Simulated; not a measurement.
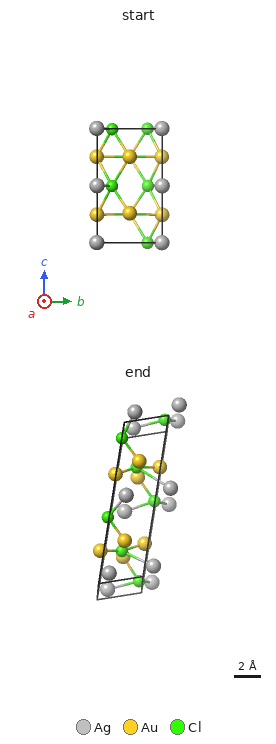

The structure of solid AgAu₂Cl₃ (built on the LaAl2Cu3-65 type type) before (top) and after (bottom) a relaxation, at one scale.

Style: ball-and-stick. Shown: the cell of the calculation, along the a axis.

Case: shaken.

Computed with DFT, PBEsol, plane waves, PAW. Set-up: plane-wave cutoff 420 eV; k-point mesh 4 × 4 × 2; occupations fermi dirac; smearing width 0.05 eV; no spin polarisation; cell and atoms relaxed; force threshold 0.01 eV/Å; at most 120 steps.

Question: Summarise the run.

Answer: The energy falls by 3.859 eV per cell of the calculation in 70 accepted moves (82 points after the start). The largest force component goes from 0.39 to 0.0056 eV/Å. The pressure goes from −0.88 to 0.01 GPa. The line search rejected the trial steps at points 17, 29, 42, 43, 53, 56, 69, 76 of the run, counted from 0. The SCF was repeated 4 times at an unchanged geometry on a basis and grid sized afresh for the cell, which shifted the energy by 0.155 eV per cell of the calculation at most. The largest moves relative to the cell, 1.57 Å, are those of Cl atoms. Largest moves by element: Cl 1.57 Å, Ag 1.41 Å, Au 0.40 Å. Cell: a 5.983 → 7.071 Å (+18.2 %), b 5.817 → 4.705 Å (−19.1 %), c 8.972 → 12.952 Å (+44.4 %), α 89.8° → 82.0°, β 90.7° → 71.7°, γ 118.4° → 128.1°. Volume +5.0 %. Among the contacts that change: Au–Cl 2.657 → 5.054 Å, Au–Cl 2.807 → 5.159 Å, Au–Cl 2.685 → 5.019 Å, Au–Cl 2.776 → 5.094 Å. New near contacts form: Ag–Cl (3.74 → 2.87 Å), Ag–Cl (4.04 → 2.64 Å), Ag–Cl (4.06 → 2.58 Å). Near contacts open: Au–Cl (2.64 → 3.75 Å), Au–Cl (2.64 → 4.00 Å), Au–Cl (2.66 → 3.55 Å), Au–Cl (2.66 → 5.05 Å). Among the angles between lasting bonds that change: Cl–Ag–Cl 178.4° → 101.9°, Cl–Ag–Cl 177.0° → 104.1°, Ag–Cl–Au 92.1° → 116.7°. The space group stays P1 (No. 1). Cost: 4.2 min on 1 × NVIDIA H100 80GB HBM3 with 2 threads of AMD EPYC 7R13 Processor (Zen 3), on a shared host, peak memory 1.3 GiB.
